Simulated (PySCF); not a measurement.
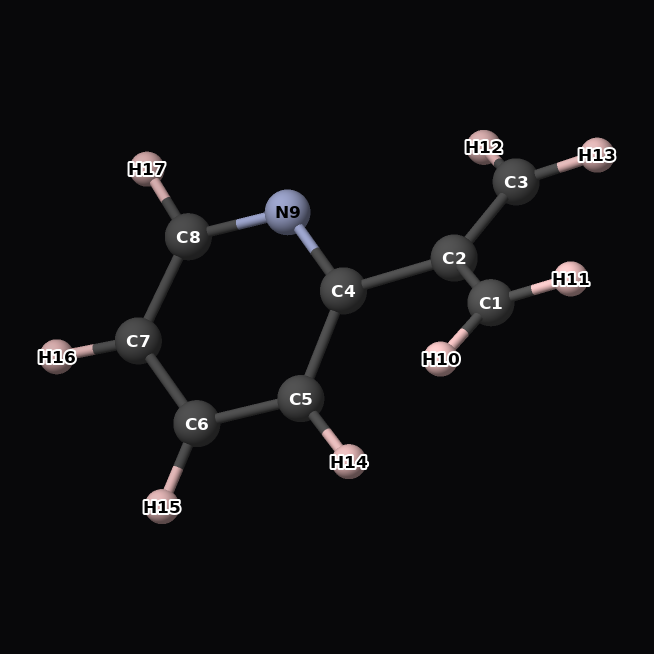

State: neutral, doublet. The computed structure is the end point of a GFN2-xTB optimisation. No frequency run is at hand to confirm it as a minimum. Computed with UKS B3LYP, pcH-1 on C H N, non-relativistic (PySCF 2.14.0). Fermi-contact and spin-dipolar terms alone, no spin-orbit part.

**Which nucleus has the largest dipolar (anisotropic) hyperfine coupling?**

13C at C3: principal values −53.8, −52.2, 105.9 MHz.

List the isotropic and dipolar parts for the nuclei with the largest dipolar parts, one of each equivalent set.

```csv
atom,isotope,a_iso (MHz),dipolar part (MHz)
C3,13C,56.9,"−53.8, −52.2, 105.9"
C1,13C,55.2,"−52.0, −50.2, 102.2"
C2,13C,−48.8,"−29.1, 11.8, 17.2"
H12,1H,−44.0,"−26.2, −0.7, 26.9"
H10,1H,−42.0,"−25.6, −0.2, 25.8"
H13,1H,−41.3,"−22.6, −1.9, 24.6"
H11,1H,−40.0,"−21.5, −1.8, 23.4"
H14,1H,1.6,"−2.7, −2.1, 4.8"
```

Timing: the PySCF run behind this (17 atoms in its input) took 1.8 min (wall time) on one thread of Arm Neoverse V2, with a peak memory of 1.1 GiB. The host was shared with other jobs.
